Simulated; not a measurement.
# Generalised stacking fault on (110) of a KCl-RbCl solid solution (80 atoms): geometry optimisation

Wanted: the relaxed structure of generalised stacking fault on (110) of a KCl-RbCl solid solution (80 atoms) and its electronic structure.

Program: an electronic-structure code. Level of theory: Kohn-Sham DFT, PBE, PAW (set soft_2), plane waves. Results are calculated unless marked as measured.

### Step 1. The structure

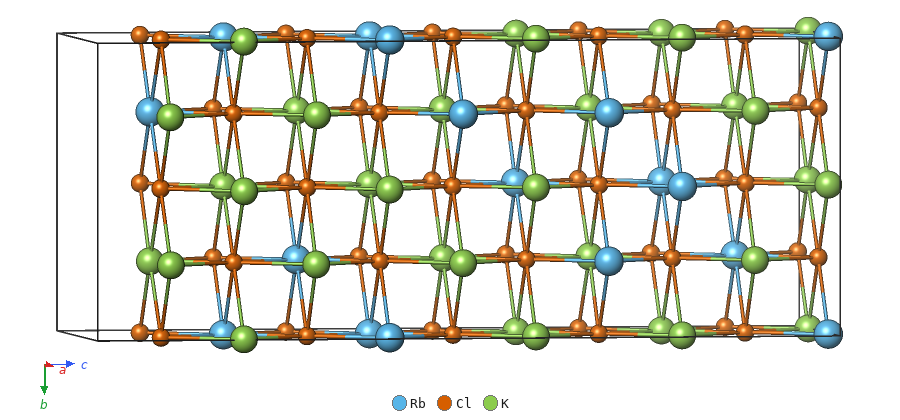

Start, viewed from the side, with the c axis across the page; rubidium blue, chlorine orange, potassium green. Some periodic images of atoms are drawn too.

The cell holds 80 atoms: 13 Rb, 40 Cl and 27 K. Cell: a = 7.339 Å, b = 10.379 Å, c = 26.094 Å, α = 90.0°, β = 86.6°, γ = 90.0°. It derives from KCl and RbCl. CsCl-type KCl lattice (a = 3.6697 Å, the value set for the mixture), cell with z along [110], 2 x 2 x 5 periods; the third cell vector is tilted by 0.417 of [001] and lengthened by 0.1 Å, so the cell holds one fault; displaced by a Gaussian of 0.01 Å; 13 of 40 K sites given to Rb at random (lattice constant by Vegard's rule between KCl and RbCl).

What the set-up can't give: Atoms were free to move along the slip, so the relaxation can undo part or all of it. The host structure and its lattice constant were typed by rule, without a check against the phase diagram.

### Step 2. Single point at the start

The forces at the start show how far the geometry lies from a minimum of this functional.

File input.yaml:

```yaml
crystal:
  lattice:
    - [7.3394, 0.0, 0.0]
    - [0.0, 10.37948, 0.0]
    - [1.52902, 0.0, 26.0487]
  atoms:
    - { symbol: Rb, position: [0.79173, 0.00092, 0.99566] }
    - { symbol: Cl, position: [0.2287, 0.00062, 0.09925] }
    - { symbol: K, position: [0.2931, 0.99894, 0.99608] }
    - { symbol: Cl, position: [0.73063, 0.9991, 0.09992] }
    [... 70 atom lines left out ...]
    - { symbol: K, position: [0.31435, 0.24925, 0.89615] }
    - { symbol: Cl, position: [0.54166, 0.2492, 0.99604] }
    - { symbol: K, position: [0.81434, 0.74971, 0.89558] }
    - { symbol: Cl, position: [0.04156, 0.74949, 0.99572] }
    - { symbol: Rb, position: [0.31488, 0.75033, 0.89632] }
    - { symbol: Cl, position: [0.54486, 0.75161, 0.99571] }
kpoints:
  mp_grid: { grid: [2, 1, 1] }
hamiltonian:
  xc: pbe
scf:
  occupations: { method: gaussian, width: 0.05 }
output:
  forces: true
  stress: true
  populations: true
  dos:
    method: { smearing: { sigma: 0.08 } }
    de: 0.1
    projected: { site_lists: { Cl: [Cl], K: [K], Rb: [Rb] } }
  eigenvalues: true
```

Launch:

```
> dft run input.yaml --threads 8 --pin off --max-ram 15872MiB --backend cpu --events-out ev --progress --plain --runs-dir out
```

Elapsed: 46 s, on 8 threads of Arm Neoverse V1, shared host; peak memory 6.8 GiB.

The run gave:

| Property | Result |
| --- | --- |
| free energy | -127320.2566 eV |
| free energy per atom | -1591.5032 eV/atom |
| SCF cycles | 7 |
| pressure | 5.439 GPa |
| r.m.s. force component | 0.2549 eV/Å |
| longest force | 1.46 eV/Å |
| Fermi energy | 6.42 eV |
| gap (highest filled to lowest empty level) | 5.513 eV |
| spilling of the projection | 0.004382 |

The r.m.s. force component of 0.25 eV/Å and the pressure of 5.4 GPa set the starting point.

Neighbours are counted within 3.62 Å (Cl-K), 3.62 Å (Cl-Rb).

Length of the force by element and coordination:

```csv
element,coordination,atoms,mean length of the force (eV/Å),spread,least,most
Cl,all,40,0.354,0.279,0.123,1.46
Cl,7,8,0.835,0.288,0.549,1.46
Cl,8,32,0.234,0.0671,0.123,0.356
K,all,27,0.222,0.332,0.0073,0.944
K,7,6,0.84,0.0626,0.745,0.944
K,8,21,0.0455,0.0208,0.0073,0.089
Rb,all,13,0.235,0.432,0.0238,1.34
Rb,7,2,1.24,0.0973,1.15,1.34
Rb,8,11,0.0512,0.0175,0.0238,0.0768
```

### Step 3. Relaxation

The atoms are relaxed in the fixed cell, aiming at the force tolerance of the input.

input.yaml, the sections that differ from step 2:

```yaml
output:
  forces: true
relax:
  f_tol: 0.05
  max_steps: 98
# crystal, kpoints, hamiltonian, scf: as in step 2
```

Wall time 2.2 min (8 threads); peak memory 6.9 GiB; 17 min of CPU time.

Step by step:

| step | energy less that of the first step (eV) | largest force component (eV/Å) |
| --- | --- | --- |
| 1 | 0.0000 | 1.4511 |
| 2 | -1.0018 | 0.2216 |
| 3 | -1.1299 | 0.0749 |
| 4 | -1.2354 | 0.0922 |
| 5 | -1.3926 | 0.1008 |
| 6 | -1.5057 | 0.0614 |
| 7 | -1.5130 | 0.0277 |

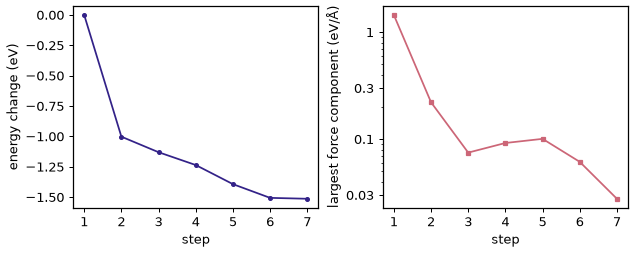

Energy and largest force along the relaxation.

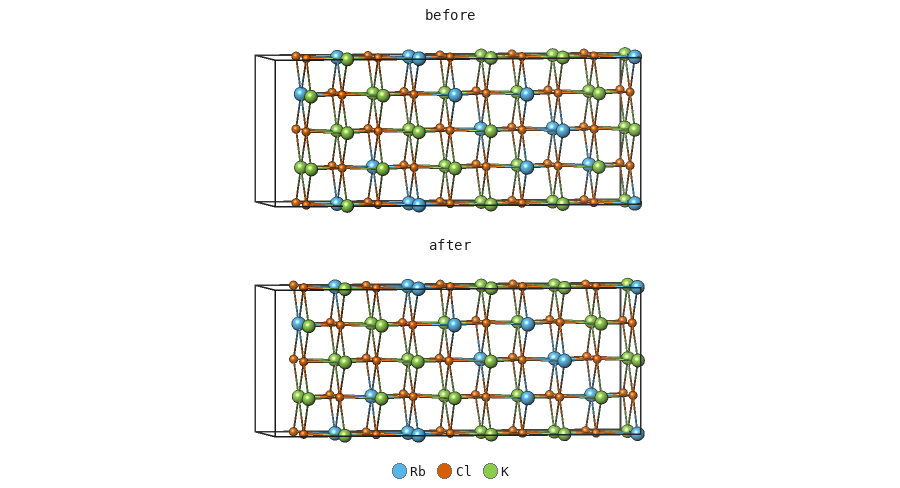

Before and after, at one scale.

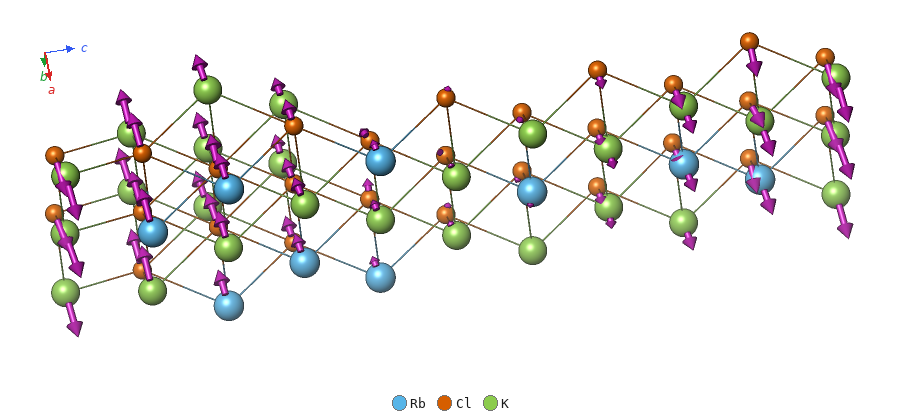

Displacements in the relaxation, exaggerated; the longest in the cell stands for 0.72 Å. Drawn is a slice 4 Å thick, seen at a slant to the bc plane.

The atoms that moved most (Å):

```csv
atom,dx,dy,dz,length
Cl6,-0.721,0.038,-0.029,0.722
Rb1,0.719,-0.011,0.044,0.720
K7,0.709,0.011,0.094,0.715
K3,0.713,0.004,0.044,0.714
Cl76,0.712,0.037,0.019,0.713
K5,0.707,0.014,0.085,0.712
Cl78,0.703,-0.028,0.106,0.711
Cl74,0.704,0.033,0.054,0.707
```

The relaxation changed the energy by -18.9 meV/atom, and atoms moved by 0.44 Å r.m.s., 0.72 Å at most.

### Step 4. Structure statistics after relaxation

Bonds before and after, by the cutoffs listed below:

| pair | bonds before | bonds after | mean before (Å) | mean after (Å) | spread before (Å) | spread after (Å) |
| --- | --- | --- | --- | --- | --- | --- |
| Cl-K | 210 | 216 | 3.165 | 3.170 | 0.080 | 0.071 |
| Cl-Rb | 102 | 104 | 3.169 | 3.213 | 0.065 | 0.058 |

Density 3.00 g/cm³, 24.80 Å³ an atom.

g(r), total and by pair (bins of 0.2 Å):

```
r (Å)  total  Cl-Cl   Cl-K  Cl-Rb   K-K  K-Rb  Rb-Rb
 3.00   1.07   0.00   3.18   0.00  0.00  0.00   0.00
 3.20   6.45   0.00  12.24  14.25  0.00  0.00   0.00
 3.40   0.29   0.00   0.33   1.10  0.00  0.00   0.00
 3.60   3.39   5.90   0.00   0.00  7.90  7.85   6.25
 3.80   0.99   2.89   0.00   0.00  0.62  1.46   1.34
 4.00   0.00   0.00   0.00   0.00  0.00  0.00   0.00
 4.20   0.00   0.00   0.00   0.00  0.00  0.00   0.00
 4.40   0.00   0.00   0.00   0.00  0.00  0.00   0.00
 4.60   0.00   0.00   0.00   0.00  0.00  0.00   0.00
 4.80   0.00   0.00   0.00   0.00  0.00  0.00   0.00
 5.00   1.02   1.86   0.00   0.00  2.44  2.19   1.46
 5.20   2.53   5.25   0.00   0.00  4.94  4.90   4.52
 5.40   0.83   1.67   0.00   0.00  1.38  1.75   2.63
 5.60   0.00   0.00   0.00   0.00  0.00  0.00   0.00
 5.80   0.04   0.00   0.08   0.04  0.00  0.00   0.00
 6.00   3.49   0.03   6.81   7.30  0.00  0.00   0.00
 6.20   3.48   1.48   5.86   5.41  1.02  1.05   0.96
 6.40   0.89   1.62   0.00   0.00  1.50  2.90   0.00
 6.60   0.42   0.78   0.00   0.00  0.91  0.94   0.87
 6.80   0.00   0.00   0.00   0.00  0.00  0.00   0.00
 7.00   0.00   0.00   0.00   0.00  0.00  0.00   0.00
 7.20   0.06   0.24   0.00   0.00  0.00  0.00   0.00
 7.40   1.03   1.95   0.00   0.00  2.61  1.33   4.00
 7.60   0.00   0.00   0.00   0.00  0.00  0.00   0.00
 7.80   1.04   0.00   2.00   2.25  0.00  0.00   0.00
```

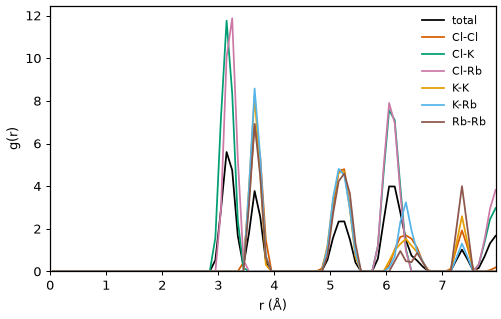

Pair distribution functions, lightly smoothed.

Bonds by pair of elements; cutoffs follow the first minimum of g(r), held within bounds set by covalent radii, and pairs that aren't listed don't count as bonded:

```csv
pair A-B,cutoff (Å),bonds,mean length (Å),spread (Å),shortest (Å),B about A,A about B
Cl-K,3.68,216,3.17,0.071,3.05,5.4,8
Cl-Rb,3.73,104,3.21,0.058,3.11,2.6,8
```

How many atoms have how many bonded neighbours:

```csv
element,mean,8
Cl,8,40
K,8,27
Rb,8,13
```

Bond angles, per cent of each kind in bins of 5°:

| angle (°) | Cl-K-Cl | K-Cl-Rb | K-Cl-K | Cl-Rb-Cl | Rb-Cl-Rb |
| --- | --- | --- | --- | --- | --- |
| 65–70 | 16.5 | 20.8 | 9.9 | 15.1 | 31.4 |
| 70–75 | 26.3 | 21.9 | 33.0 | 27.7 | 11.8 |
| 75–80 | 0.0 | 0.0 | 0.0 | 0.0 | 0.0 |
| 80–85 | 0.0 | 0.0 | 0.0 | 0.0 | 0.0 |
| 85–90 | 0.0 | 0.0 | 0.0 | 0.0 | 0.0 |
| 90–95 | 0.0 | 0.0 | 0.0 | 0.0 | 0.0 |
| 95–100 | 0.0 | 0.0 | 0.0 | 0.0 | 0.0 |
| 100–105 | 0.0 | 0.0 | 0.0 | 0.0 | 0.0 |
| 105–110 | 27.1 | 28.6 | 23.3 | 25.5 | 40.2 |
| 110–115 | 15.7 | 11.8 | 20.9 | 17.3 | 8.8 |
| 115–120 | 0.0 | 0.0 | 0.0 | 0.0 | 0.0 |
| 120–125 | 0.0 | 0.0 | 0.0 | 0.0 | 0.0 |
| 125–130 | 0.0 | 0.0 | 0.0 | 0.0 | 0.0 |
| 130–135 | 0.0 | 0.0 | 0.0 | 0.0 | 0.0 |
| 135–140 | 0.0 | 0.0 | 0.0 | 0.0 | 0.0 |
| 140–145 | 0.0 | 0.0 | 0.0 | 0.0 | 0.0 |
| 145–150 | 0.0 | 0.0 | 0.0 | 0.0 | 0.0 |
| 150–155 | 0.0 | 0.0 | 0.0 | 0.0 | 0.0 |
| 155–160 | 0.0 | 0.0 | 0.0 | 0.0 | 0.0 |
| 160–165 | 0.0 | 0.0 | 0.0 | 0.0 | 0.0 |
| 165–170 | 0.0 | 0.0 | 0.0 | 0.0 | 0.0 |
| 170–175 | 0.0 | 0.0 | 0.0 | 0.0 | 0.0 |
| 175–180 | 14.3 | 16.8 | 13.0 | 14.3 | 7.8 |

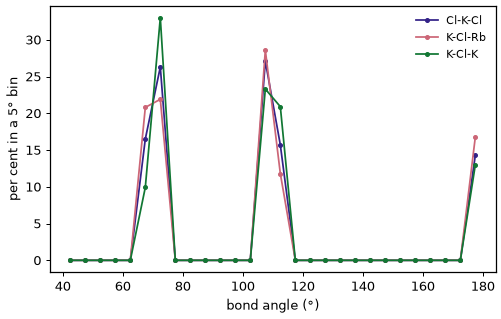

Distributions of the most common bond angles.

Bond angles (no mean is given where the spread exceeds 20°):

| angle | count | mean (°) | spread (°) |
| --- | --- | --- | --- |
| Cl-K-Cl | 756 | - | - |
| K-Cl-Rb | 524 | - | - |
| K-Cl-K | 494 | - | - |
| Cl-Rb-Cl | 364 | - | - |
| Rb-Cl-Rb | 102 | - | - |

For some of the pairs, g(r) has its first main peak near 3.67 Å (Cl-Cl), 3.17 Å (Cl-K), 3.21 Å (Cl-Rb), 3.67 Å (K-K), 3.68 Å (K-Rb) and 3.68 Å (Rb-Rb). With the cutoffs above, all Cl atoms have 8, all K atoms have 8 and all Rb atoms have 8 bonded neighbours.

### Step 5. Single point at the relaxed geometry

One more single point at the end of the walk gives the fuller output and checks the residual forces.

File input.yaml:

```yaml
crystal:
  lattice:
    - [7.3394, 0.0, 0.0]
    - [0.0, 10.37948, 0.0]
    - [1.52902, 0.0, 26.0487]
  atoms:
    - { symbol: Rb, position: [0.88934, 0.99989, 0.99736] }
    - { symbol: Cl, position: [0.13496, 0.99668, 0.09755] }
    - { symbol: K, position: [0.38984, 0.99933, 0.99778] }
    - { symbol: Cl, position: [0.63931, 0.99667, 0.09758] }
    [... 70 atom lines left out ...]
    - { symbol: K, position: [0.38665, 0.2494, 0.89885] }
    - { symbol: Cl, position: [0.63854, 0.25281, 0.99676] }
    - { symbol: K, position: [0.88546, 0.7509, 0.89899] }
    - { symbol: Cl, position: [0.13648, 0.74678, 0.9998] }
    - { symbol: Rb, position: [0.38521, 0.74992, 0.89882] }
    - { symbol: Cl, position: [0.63529, 0.74711, 0.99902] }
kpoints:
  mp_grid: { grid: [2, 1, 1] }
hamiltonian:
  xc: pbe
scf:
  occupations: { method: gaussian, width: 0.05 }
output:
  forces: true
  stress: true
  populations: intrinsic
  dos:
    method: { smearing: { sigma: 0.15 } }
    de: 0.1
    projected: { site_lists: { Cl: [Cl], K: [K], Rb: [Rb] } }
  eigenvalues: true
  write_density: true
  write_potential: true
  volumetric_format: npy
  elf: true
```

Elapsed: 47 s, on 8 threads; peak memory 6.8 GiB; 6.1 min of CPU time.

Numbers from this run:

| Property | Result |
| --- | --- |
| free energy | -127321.7696 eV |
| free energy per atom | -1591.5221 eV/atom |
| SCF cycles | 6 |
| pressure | 4.887 GPa |
| r.m.s. force component | 0.00748 eV/Å |
| longest force | 0.03875 eV/Å |
| Fermi energy | 6.474 eV |
| gap (highest filled to lowest empty level) | 5.578 eV |

Intrinsic-atomic-orbital charges by element:

```csv
element,coordination,atoms,mean charge (e),spread,least,most
Cl,all,40,-0.774,0.0012,-0.777,-0.772
K,all,27,0.762,0.0042,0.753,0.768
Rb,all,13,0.799,0.004,0.791,0.804
```

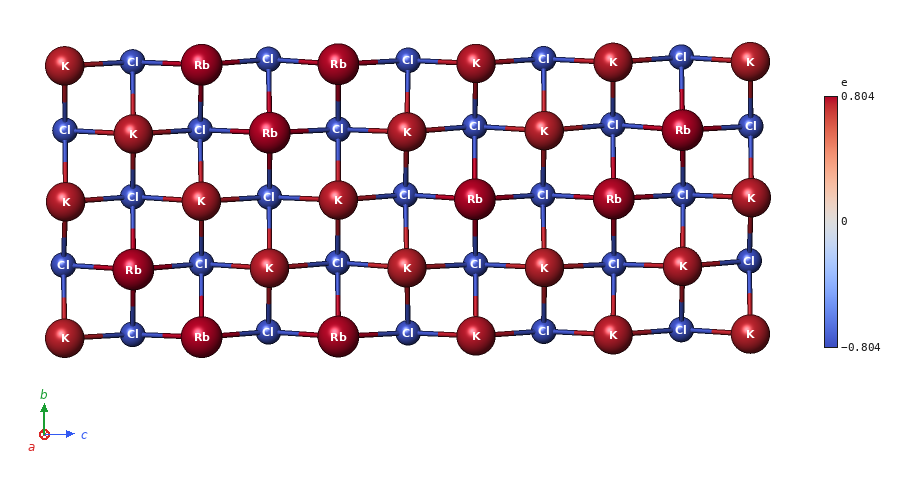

Atoms coloured by intrinsic-atomic-orbital charge. Drawn is a slice 4 Å thick, seen along the normal of the bc plane.

Density of states as counts of states in windows of 1 eV (from the Fermi level), total and the larger projections:

| from (eV) | to (eV) | total | Cl p | K s |
| --- | --- | --- | --- | --- |
| -10 | -6 | 0.0 | 0.0 | 0.0 |
| -6 | -5 | 0.4 | 0.3 | 0.0 |
| -5 | -4 | 77.8 | 72.2 | 2.4 |
| -4 | -3 | 135.3 | 130.4 | 0.9 |
| -3 | -2 | 26.6 | 26.3 | 0.0 |
| -2 | 2 | 0.0 | 0.0 | 0.0 |
| 2 | 3 | 1.0 | 0.0 | 0.5 |
| 3 | 4 | 15.5 | 0.2 | 3.6 |
| 4 | 5 | 60.0 | 1.4 | 11.1 |

Between -26 and -10 eV lie 320 more states.

The stored curve holds about 560 of the 640 electrons; the rest, give or take the few that broadening carries across the Fermi level, lie in deeper levels below its range.

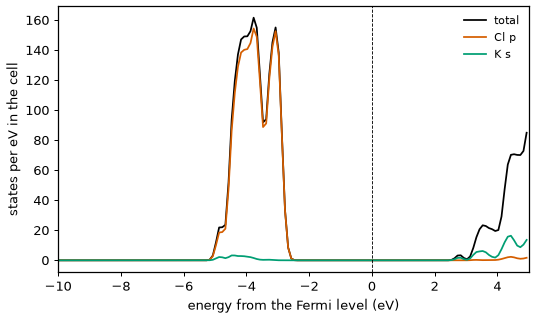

Total and projected density of states, with the broadening of the input.

The levels nearest the highest filled one (over half full), pooled over k-points and spins:

| level less the highest filled one (eV) | occupation |
| --- | --- |
| -0.09 | 2 |
| -0.065 | 2 |
| -0.0604 | 2 |
| -0.0595 | 2 |
| -0.0509 | 2 |
| 0 | 2 |
| 5.58 | 0 |
| 6.09 | 0 |
| 6.10 | 0 |
| 6.20 | 0 |
| 6.22 | 0 |
| 6.25 | 0 |

Mean intrinsic-atomic-orbital charges: Cl -0.77, K +0.76, Rb +0.80 e.

### Step 6. Summary of results

| Quantity | Value |
| --- | --- |
| energy change in the relaxation | -18.91 meV/atom |
| r.m.s. displacement | 0.444 Å |
| largest displacement | 0.722 Å |
| free energy per atom | -1591.5221 eV/atom |
| density | 3 g/cm³ |
| pressure | 4.887 GPa |
| r.m.s. force component | 0.00748 eV/Å |
| gap (highest filled to lowest empty level) | 5.578 eV |
| wall time of the 3 DFT runs | 3.8 min |

Relaxation lowers the energy by 18.9 meV/atom and moves atoms by 0.44 Å r.m.s.; the r.m.s. force component goes from 0.25 to 0.0075 eV/Å, the pressure goes from 5.4 to 4.9 GPa, and the gap from 5.51 to 5.58 eV. By the final cutoffs 0 of 312 bonded pairs parted and 8 joined. Afterwards all atoms of each element have one and the same coordination, so bonds have reconnected across the defect, which no longer shows in the counts. Layers on the two sides of the fault moved in opposite directions along the plane, so much of the imposed slip has spread into a shear of the crystal. From the first step to the last the energy fell by 1.513 eV, and the largest move was 0.72 Å (Cl6, with 6 other atoms within 2 % of it). The Cl-Rb bonds change most in mean length: from 3.169 Å (spread 0.065) to 3.213 Å (spread 0.058), and their number from 102 to 104. With the cutoffs above, all Cl atoms have 8, all K atoms have 8 and all Rb atoms have 8 bonded neighbours. The highest filled and lowest empty levels differ by 5.58 eV on the run's k-points; the mesh holds the band edges only if they fold onto it, so the gap at this level can be narrower or closed, while semilocal functionals tend to narrow gaps against experiment.

Caveats: Atoms were free to move along the slip, so the relaxation can undo part or all of it. The pressure of 4.9 GPa says that the cell would expand at this level of theory.

[Logs are printed without paths, hosts, clocks, repeated set-up lines and the standing remarks that a program may print on its own settings, such as how far it seeks lower states.]

[Hosts, paths, dates, database ids (printed as entryN), source tags and the programs' standing remarks are cut or masked in the printed files.]
